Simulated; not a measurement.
**Molecular dynamics of TaH2ClF4 (part 1 of 3)**

The run: molecular dynamics of TaH2ClF4. Method and program: RKS PBE/def2-SVP.

It belongs to a series of runs on one base structure; here: dynamics from the highest image of the converged band.

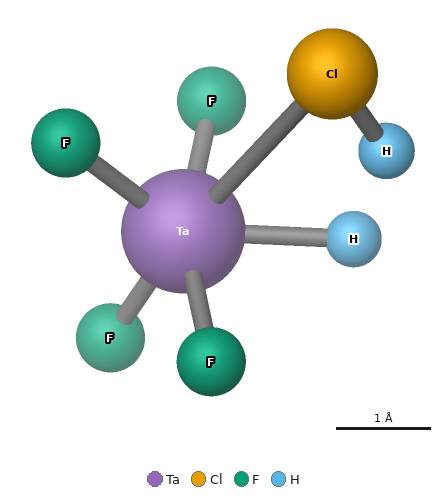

Fig. 1: The structure as given in the input (ball-and-stick view, seen at a tilt). Sticks mark near contacts. Bond lengths as drawn: Cl–H 1.35 Å, Cl–Ta 2.96 Å, F–Ta 1.86 to 1.89 Å and H–Ta 1.82 Å.

Input file:
```yaml
crystal:
  periodic: [false, false, false]
  atoms:
    - { symbol: Ta, position_ang: [-0.247789, -0.288713, 0.149127] }
    - { symbol: Cl, position_ang: [2.664545, 0.208856, 0.381617] }
    - { symbol: F, position_ang: [-0.261457, -0.147936, 2.03451] }
    - { symbol: F, position_ang: [0.151958, -0.86793, -1.605631] }
    - { symbol: F, position_ang: [-0.010092, 1.544972, -0.186026] }
    - { symbol: F, position_ang: [-2.025297, -0.842345, 0.057305] }
    - { symbol: H, position_ang: [0.841123, -1.684563, 0.550262] }
    - { symbol: H, position_ang: [2.123309, -1.014841, 0.564636] }
basis:
  gaussian: { orbitals: def2-SVP }
hamiltonian:
  xc: pbe
md:
  timestep: 0.5
  n_steps: 200
  ensemble: nve
  temperature: 300.0
  initial_velocities: maxwell_boltzmann
  seed: 7326
```

Command:
```bash
dft run input.yaml --threads 4 --pin off --max-ram 5120MiB --backend cpu --events-out ev --progress --plain --runs-dir out
```

Log:
```
Engine: dft, aarch64-unknown-linux-gnu
Functional definition: PBE
  parameter kappa = 0.804
  parameter beta = 0.06672455060314922
  exchange = pbe_x(kappa = kappa, mu = beta*pi^2/3)
  correlation = pbe_c(beta = beta)
1207 factors; their error is unknown
mean field evaluation 1: about -24947.6576 eV, gradient 6.6e1 eV
mean field evaluation 2: about -24857.6305 eV, gradient 2.4e2 eV
mean field evaluation 4: about -24954.6179 eV, gradient 1.2e1 eV
mean field evaluation 8: about -24954.9049 eV, gradient 8.8e-2 eV
mean field evaluation 16: about -24954.8334 eV, gradient 4.0e-4 eV
mean field -24954.83337462 eV, -917.0732115235 hartree, gradient 4.5e-5 eV, S^2 0.000000; 0 other end points of the search recorded, 0 dependent functions left out
the calculation of the forces begins
reference -24954.83344000 eV, -917.0732139265 hartree; 34, 34 occupied and 82, 82 virtual orbitals, 1207 factors
md step     0: t =     0.00 fs  T =   300.0 K  F+E_penalty+E_count = -24954.83337462 eV  E_kin = 0.232668 eV  conserved = -24954.60070662 eV  (30 SCF iters)
these checks for a lower state are left out or cut short: starts, cluster_reference, orbital_swaps, neighbouring_geometries, increment
1207 factors; their error is unknown
mean field -24954.83263724 eV, -917.0731844254 hartree, gradient 1.0e-5 eV, S^2 0.000000; 0 other end points of the search recorded, 0 dependent functions left out
the calculation of the forces begins
reference -24954.83270262 eV, -917.0731868280 hartree; 34, 34 occupied and 82, 82 virtual orbitals, 1207 factors
md step     1: t =     0.50 fs  T =   299.1 K  F+E_penalty+E_count = -24954.83263724 eV  E_kin = 0.231934 eV  conserved = -24954.60070361 eV  (32 SCF iters)
[... from here on the SCF iterations and repeated set-up lines of each step are left out, up to the last step ...]
md step     2: t =     1.00 fs  T =   296.3 K  F+E_penalty+E_count = -24954.83048945 eV  E_kin = 0.229796 eV  conserved = -24954.60069391 eV  (31 SCF iters)
md step     3: t =     1.50 fs  T =   291.9 K  F+E_penalty+E_count = -24954.82708310 eV  E_kin = 0.226404 eV  conserved = -24954.60067952 eV  (32 SCF iters)
md step     4: t =     2.00 fs  T =   286.2 K  F+E_penalty+E_count = -24954.82264829 eV  E_kin = 0.221986 eV  conserved = -24954.60066204 eV  (32 SCF iters)
md step     5: t =     2.50 fs  T =   279.6 K  F+E_penalty+E_count = -24954.81746492 eV  E_kin = 0.216821 eV  conserved = -24954.60064348 eV  (31 SCF iters)
md step     6: t =     3.00 fs  T =   272.3 K  F+E_penalty+E_count = -24954.81183035 eV  E_kin = 0.211205 eV  conserved = -24954.60062584 eV  (32 SCF iters)
md step     7: t =     3.50 fs  T =   264.9 K  F+E_penalty+E_count = -24954.80602850 eV  E_kin = 0.205418 eV  conserved = -24954.60061056 eV  (31 SCF iters)
md step     8: t =     4.00 fs  T =   257.5 K  F+E_penalty+E_count = -24954.80030410 eV  E_kin = 0.199705 eV  conserved = -24954.60059904 eV  (31 SCF iters)
md step     9: t =     4.50 fs  T =   250.5 K  F+E_penalty+E_count = -24954.79484212 eV  E_kin = 0.194250 eV  conserved = -24954.60059197 eV  (31 SCF iters)
md step    10: t =     5.00 fs  T =   243.9 K  F+E_penalty+E_count = -24954.78975580 eV  E_kin = 0.189166 eV  conserved = -24954.60058963 eV  (31 SCF iters)
md step    11: t =     5.50 fs  T =   237.9 K  F+E_penalty+E_count = -24954.78508334 eV  E_kin = 0.184492 eV  conserved = -24954.60059179 eV  (32 SCF iters)
md step    12: t =     6.00 fs  T =   232.3 K  F+E_penalty+E_count = -24954.78079393 eV  E_kin = 0.180197 eV  conserved = -24954.60059719 eV  (31 SCF iters)
md step    13: t =     6.50 fs  T =   227.2 K  F+E_penalty+E_count = -24954.77680515 eV  E_kin = 0.176201 eV  conserved = -24954.60060451 eV  (31 SCF iters)
md step    14: t =     7.00 fs  T =   222.3 K  F+E_penalty+E_count = -24954.77300740 eV  E_kin = 0.172396 eV  conserved = -24954.60061155 eV  (31 SCF iters)
md step    15: t =     7.50 fs  T =   217.5 K  F+E_penalty+E_count = -24954.76929650 eV  E_kin = 0.168680 eV  conserved = -24954.60061622 eV  (31 SCF iters)
md step    16: t =     8.00 fs  T =   212.7 K  F+E_penalty+E_count = -24954.76560654 eV  E_kin = 0.164990 eV  conserved = -24954.60061675 eV  (31 SCF iters)
md step    17: t =     8.50 fs  T =   208.0 K  F+E_penalty+E_count = -24954.76193726 eV  E_kin = 0.161325 eV  conserved = -24954.60061239 eV  (31 SCF iters)
md step    18: t =     9.00 fs  T =   203.4 K  F+E_penalty+E_count = -24954.75836685 eV  E_kin = 0.157764 eV  conserved = -24954.60060320 eV  (32 SCF iters)
md step    19: t =     9.50 fs  T =   199.2 K  F+E_penalty+E_count = -24954.75504575 eV  E_kin = 0.154455 eV  conserved = -24954.60059114 eV  (32 SCF iters)
md step    20: t =    10.00 fs  T =   195.5 K  F+E_penalty+E_count = -24954.75216710 eV  E_kin = 0.151588 eV  conserved = -24954.60057954 eV  (32 SCF iters)
md step    21: t =    10.50 fs  T =   192.6 K  F+E_penalty+E_count = -24954.74991881 eV  E_kin = 0.149348 eV  conserved = -24954.60057118 eV  (32 SCF iters)
md step    22: t =    11.00 fs  T =   190.7 K  F+E_penalty+E_count = -24954.74843365 eV  E_kin = 0.147865 eV  conserved = -24954.60056902 eV  (32 SCF iters)
md step    23: t =    11.50 fs  T =   189.8 K  F+E_penalty+E_count = -24954.74774783 eV  E_kin = 0.147174 eV  conserved = -24954.60057389 eV  (31 SCF iters)
md step    24: t =    12.00 fs  T =   189.8 K  F+E_penalty+E_count = -24954.74778736 eV  E_kin = 0.147203 eV  conserved = -24954.60058469 eV  (31 SCF iters)
md step    25: t =    12.50 fs  T =   190.6 K  F+E_penalty+E_count = -24954.74838575 eV  E_kin = 0.147787 eV  conserved = -24954.60059852 eV  (30 SCF iters)
md step    26: t =    13.00 fs  T =   191.8 K  F+E_penalty+E_count = -24954.74932925 eV  E_kin = 0.148718 eV  conserved = -24954.60061166 eV  (30 SCF iters)
md step    27: t =    13.50 fs  T =   193.1 K  F+E_penalty+E_count = -24954.75041426 eV  E_kin = 0.149793 eV  conserved = -24954.60062080 eV  (30 SCF iters)
md step    28: t =    14.00 fs  T =   194.5 K  F+E_penalty+E_count = -24954.75149856 eV  E_kin = 0.150874 eV  conserved = -24954.60062407 eV  (30 SCF iters)
md step    29: t =    14.50 fs  T =   195.9 K  F+E_penalty+E_count = -24954.75253100 eV  E_kin = 0.151909 eV  conserved = -24954.60062154 eV  (30 SCF iters)
md step    30: t =    15.00 fs  T =   197.2 K  F+E_penalty+E_count = -24954.75355172 eV  E_kin = 0.152937 eV  conserved = -24954.60061461 eV  (30 SCF iters)
md step    31: t =    15.50 fs  T =   198.6 K  F+E_penalty+E_count = -24954.75466727 eV  E_kin = 0.154061 eV  conserved = -24954.60060651 eV  (30 SCF iters)
md step    32: t =    16.00 fs  T =   200.4 K  F+E_penalty+E_count = -24954.75600557 eV  E_kin = 0.155405 eV  conserved = -24954.60060012 eV  (30 SCF iters)
md step    33: t =    16.50 fs  T =   202.5 K  F+E_penalty+E_count = -24954.75766804 eV  E_kin = 0.157070 eV  conserved = -24954.60059815 eV  (30 SCF iters)
md step    34: t =    17.00 fs  T =   205.1 K  F+E_penalty+E_count = -24954.75968716 eV  E_kin = 0.159085 eV  conserved = -24954.60060224 eV  (30 SCF iters)
md step    35: t =    17.50 fs  T =   208.1 K  F+E_penalty+E_count = -24954.76199940 eV  E_kin = 0.161387 eV  conserved = -24954.60061273 eV  (30 SCF iters)
md step    36: t =    18.00 fs  T =   211.2 K  F+E_penalty+E_count = -24954.76443831 eV  E_kin = 0.163809 eV  conserved = -24954.60062899 eV  (30 SCF iters)
md step    37: t =    18.50 fs  T =   214.2 K  F+E_penalty+E_count = -24954.76674675 eV  E_kin = 0.166098 eV  conserved = -24954.60064898 eV  (30 SCF iters)
md step    38: t =    19.00 fs  T =   216.5 K  F+E_penalty+E_count = -24954.76860773 eV  E_kin = 0.167938 eV  conserved = -24954.60066995 eV  (30 SCF iters)
md step    39: t =    19.50 fs  T =   217.9 K  F+E_penalty+E_count = -24954.76968795 eV  E_kin = 0.168999 eV  conserved = -24954.60068878 eV  (30 SCF iters)
md step    40: t =    20.00 fs  T =   217.9 K  F+E_penalty+E_count = -24954.76968823 eV  E_kin = 0.168986 eV  conserved = -24954.60070227 eV  (31 SCF iters)
md step    41: t =    20.50 fs  T =   216.2 K  F+E_penalty+E_count = -24954.76839432 eV  E_kin = 0.167687 eV  conserved = -24954.60070776 eV  (32 SCF iters)
md step    42: t =    21.00 fs  T =   212.8 K  F+E_penalty+E_count = -24954.76571979 eV  E_kin = 0.165016 eV  conserved = -24954.60070373 eV  (32 SCF iters)
md step    43: t =    21.50 fs  T =   207.6 K  F+E_penalty+E_count = -24954.76173168 eV  E_kin = 0.161042 eV  conserved = -24954.60068964 eV  (31 SCF iters)
md step    44: t =    22.00 fs  T =   201.1 K  F+E_penalty+E_count = -24954.75665379 eV  E_kin = 0.155987 eV  conserved = -24954.60066699 eV  (32 SCF iters)
md step    45: t =    22.50 fs  T =   193.7 K  F+E_penalty+E_count = -24954.75084118 eV  E_kin = 0.150201 eV  conserved = -24954.60063982 eV  (32 SCF iters)
md step    46: t =    23.00 fs  T =   185.8 K  F+E_penalty+E_count = -24954.74472466 eV  E_kin = 0.144112 eV  conserved = -24954.60061220 eV  (32 SCF iters)
md step    47: t =    23.50 fs  T =   178.1 K  F+E_penalty+E_count = -24954.73874032 eV  E_kin = 0.138151 eV  conserved = -24954.60058910 eV  (32 SCF iters)
md step    48: t =    24.00 fs  T =   171.1 K  F+E_penalty+E_count = -24954.73325264 eV  E_kin = 0.132678 eV  conserved = -24954.60057443 eV  (31 SCF iters)
md step    49: t =    24.50 fs  T =   164.9 K  F+E_penalty+E_count = -24954.72849372 eV  E_kin = 0.127924 eV  conserved = -24954.60057010 eV  (32 SCF iters)
md step    50: t =    25.00 fs  T =   159.8 K  F+E_penalty+E_count = -24954.72453303 eV  E_kin = 0.123957 eV  conserved = -24954.60057561 eV  (32 SCF iters)
md step    51: t =    25.50 fs  T =   155.6 K  F+E_penalty+E_count = -24954.72128524 eV  E_kin = 0.120697 eV  conserved = -24954.60058826 eV  (32 SCF iters)
md step    52: t =    26.00 fs  T =   152.1 K  F+E_penalty+E_count = -24954.71855176 eV  E_kin = 0.117948 eV  conserved = -24954.60060406 eV  (32 SCF iters)
md step    53: t =    26.50 fs  T =   148.9 K  F+E_penalty+E_count = -24954.71608268 eV  E_kin = 0.115464 eV  conserved = -24954.60061899 eV  (32 SCF iters)
md step    54: t =    27.00 fs  T =   145.7 K  F+E_penalty+E_count = -24954.71364071 eV  E_kin = 0.113011 eV  conserved = -24954.60062985 eV  (32 SCF iters)
md step    55: t =    27.50 fs  T =   142.4 K  F+E_penalty+E_count = -24954.71105205 eV  E_kin = 0.110417 eV  conserved = -24954.60063491 eV  (32 SCF iters)
md step    56: t =    28.00 fs  T =   138.7 K  F+E_penalty+E_count = -24954.70823454 eV  E_kin = 0.107600 eV  conserved = -24954.60063418 eV  (32 SCF iters)
md step    57: t =    28.50 fs  T =   134.8 K  F+E_penalty+E_count = -24954.70520055 eV  E_kin = 0.104572 eV  conserved = -24954.60062849 eV  (31 SCF iters)
md step    58: t =    29.00 fs  T =   130.8 K  F+E_penalty+E_count = -24954.70204066 eV  E_kin = 0.101421 eV  conserved = -24954.60061984 eV  (31 SCF iters)
md step    59: t =    29.50 fs  T =   126.7 K  F+E_penalty+E_count = -24954.69889323 eV  E_kin = 0.098283 eV  conserved = -24954.60061053 eV  (31 SCF iters)
md step    60: t =    30.00 fs  T =   122.9 K  F+E_penalty+E_count = -24954.69590857 eV  E_kin = 0.095306 eV  conserved = -24954.60060262 eV  (31 SCF iters)
md step    61: t =    30.50 fs  T =   119.4 K  F+E_penalty+E_count = -24954.69321519 eV  E_kin = 0.092617 eV  conserved = -24954.60059782 eV  (32 SCF iters)
md step    62: t =    31.00 fs  T =   116.4 K  F+E_penalty+E_count = -24954.69089231 eV  E_kin = 0.090295 eV  conserved = -24954.60059715 eV  (31 SCF iters)
md step    63: t =    31.50 fs  T =   113.9 K  F+E_penalty+E_count = -24954.68895349 eV  E_kin = 0.088353 eV  conserved = -24954.60060092 eV  (31 SCF iters)
md step    64: t =    32.00 fs  T =   111.8 K  F+E_penalty+E_count = -24954.68734287 eV  E_kin = 0.086735 eV  conserved = -24954.60060825 eV  (32 SCF iters)
md step    65: t =    32.50 fs  T =   110.0 K  F+E_penalty+E_count = -24954.68594706 eV  E_kin = 0.085329 eV  conserved = -24954.60061767 eV  (32 SCF iters)
md step    66: t =    33.00 fs  T =   108.3 K  F+E_penalty+E_count = -24954.68462051 eV  E_kin = 0.083994 eV  conserved = -24954.60062697 eV  (31 SCF iters)
md step    67: t =    33.50 fs  T =   106.5 K  F+E_penalty+E_count = -24954.68322180 eV  E_kin = 0.082588 eV  conserved = -24954.60063340 eV  (31 SCF iters)
md step    68: t =    34.00 fs  T =   104.5 K  F+E_penalty+E_count = -24954.68165506 eV  E_kin = 0.081020 eV  conserved = -24954.60063479 eV  (32 SCF iters)
md step    69: t =    34.50 fs  T =   102.2 K  F+E_penalty+E_count = -24954.67990435 eV  E_kin = 0.079274 eV  conserved = -24954.60063001 eV  (32 SCF iters)
md step    70: t =    35.00 fs  T =    99.8 K  F+E_penalty+E_count = -24954.67805026 eV  E_kin = 0.077431 eV  conserved = -24954.60061975 eV  (32 SCF iters)
md step    71: t =    35.50 fs  T =    97.5 K  F+E_penalty+E_count = -24954.67625808 eV  E_kin = 0.075651 eV  conserved = -24954.60060667 eV  (32 SCF iters)
md step    72: t =    36.00 fs  T =    95.6 K  F+E_penalty+E_count = -24954.67473513 eV  E_kin = 0.074140 eV  conserved = -24954.60059496 eV  (32 SCF iters)
md step    73: t =    36.50 fs  T =    94.2 K  F+E_penalty+E_count = -24954.67366536 eV  E_kin = 0.073076 eV  conserved = -24954.60058905 eV  (32 SCF iters)
md step    74: t =    37.00 fs  T =    93.5 K  F+E_penalty+E_count = -24954.67314057 eV  E_kin = 0.072549 eV  conserved = -24954.60059189 eV  (31 SCF iters)
md step    75: t =    37.50 fs  T =    93.5 K  F+E_penalty+E_count = -24954.67311316 eV  E_kin = 0.072509 eV  conserved = -24954.60060412 eV  (31 SCF iters)
md step    76: t =    38.00 fs  T =    93.8 K  F+E_penalty+E_count = -24954.67338858 eV  E_kin = 0.072765 eV  conserved = -24954.60062327 eV  (32 SCF iters)
md step    77: t =    38.50 fs  T =    94.2 K  F+E_penalty+E_count = -24954.67366440 eV  E_kin = 0.073020 eV  conserved = -24954.60064444 eV  (31 SCF iters)
md step    78: t =    39.00 fs  T =    94.1 K  F+E_penalty+E_count = -24954.67360474 eV  E_kin = 0.072943 eV  conserved = -24954.60066211 eV  (31 SCF iters)
md step    79: t =    39.50 fs  T =    93.2 K  F+E_penalty+E_count = -24954.67292609 eV  E_kin = 0.072254 eV  conserved = -24954.60067175 eV  (33 SCF iters)
md step    80: t =    40.00 fs  T =    91.3 K  F+E_penalty+E_count = -24954.67146910 eV  E_kin = 0.070798 eV  conserved = -24954.60067086 eV  (33 SCF iters)
md step    81: t =    40.50 fs  T =    88.4 K  F+E_penalty+E_count = -24954.66923842 eV  E_kin = 0.068579 eV  conserved = -24954.60065952 eV  (33 SCF iters)
md step    82: t =    41.00 fs  T =    84.8 K  F+E_penalty+E_count = -24954.66640311 eV  E_kin = 0.065764 eV  conserved = -24954.60063951 eV  (32 SCF iters)
md step    83: t =    41.50 fs  T =    80.8 K  F+E_penalty+E_count = -24954.66326554 eV  E_kin = 0.062650 eV  conserved = -24954.60061518 eV  (33 SCF iters)
md step    84: t =    42.00 fs  T =    76.9 K  F+E_penalty+E_count = -24954.66020432 eV  E_kin = 0.059614 eV  conserved = -24954.60059011 eV  (33 SCF iters)
md step    85: t =    42.50 fs  T =    73.6 K  F+E_penalty+E_count = -24954.65761313 eV  E_kin = 0.057045 eV  conserved = -24954.60056802 eV  (32 SCF iters)
md step    86: t =    43.00 fs  T =    71.3 K  F+E_penalty+E_count = -24954.65584091 eV  E_kin = 0.055289 eV  conserved = -24954.60055189 eV  (33 SCF iters)
md step    87: t =    43.50 fs  T =    70.4 K  F+E_penalty+E_count = -24954.65514396 eV  E_kin = 0.054600 eV  conserved = -24954.60054361 eV  (33 SCF iters)
md step    88: t =    44.00 fs  T =    71.1 K  F+E_penalty+E_count = -24954.65565442 eV  E_kin = 0.055110 eV  conserved = -24954.60054401 eV  (33 SCF iters)
md step    89: t =    44.50 fs  T =    73.3 K  F+E_penalty+E_count = -24954.65736660 eV  E_kin = 0.056814 eV  conserved = -24954.60055280 eV  (33 SCF iters)
md step    90: t =    45.00 fs  T =    76.8 K  F+E_penalty+E_count = -24954.66014168 eV  E_kin = 0.059573 eV  conserved = -24954.60056858 eV  (32 SCF iters)
```

Run time: the PBE/def2-SVP dynamics run behind this (8 atoms in its input) took 3.8 min of wall time on 4 threads of Arm Neoverse V2, with a peak memory of 0.17 GiB. The host was shared with other jobs. The program was a development build.
